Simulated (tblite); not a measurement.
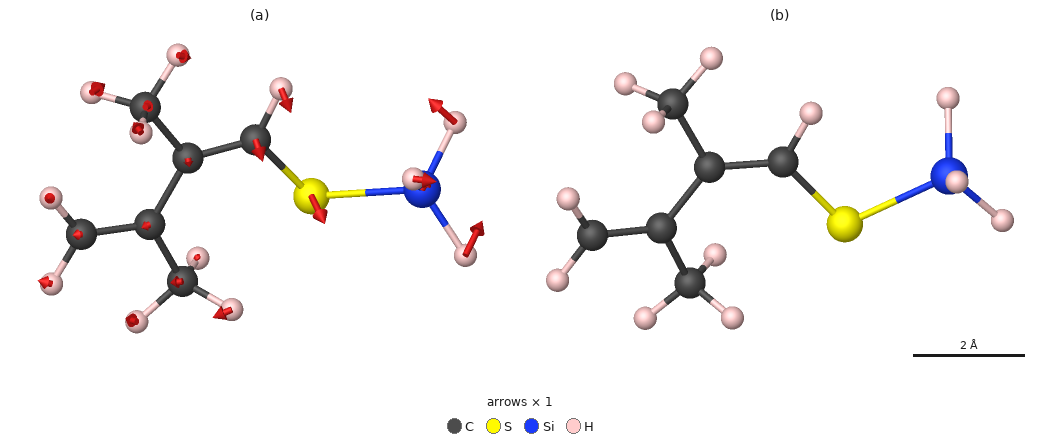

The structure of C6H12SSi before (left) and after (right) a relaxation, at one scale. The red arrows give the displacements, at their true length.

A ball-and-stick model, seen at a tilt.

Method: GFN2-xTB geometry optimisation, gas phase in tblite 0.8.0. 

Describe what moved and what it gained.

Over 112 geometry steps the energy falls by 50.9 kJ/mol. An H atom moves most after the best rigid fit: 0.79 Å. By element the largest moves are H 0.79 Å, S 0.68 Å, C 0.43 Å, Si 0.29 Å. Among the contacts that change: C–S 2.788 → 3.026 Å, C–C 1.296 → 1.340 Å, C–H 1.124 → 1.087 Å, C–C 1.469 → 1.499 Å. Among the angles between lasting bonds that change: S–Si–H 112.3° → 102.9°, C–C–S 121.3° → 129.9°, H–C–H 114.7° → 108.4°. Among other motions, groups turn about S–Si by about 35°, C–S by about 25°. The run took 1.7 s on 1 thread of Arm Neoverse N1, on a shared host.
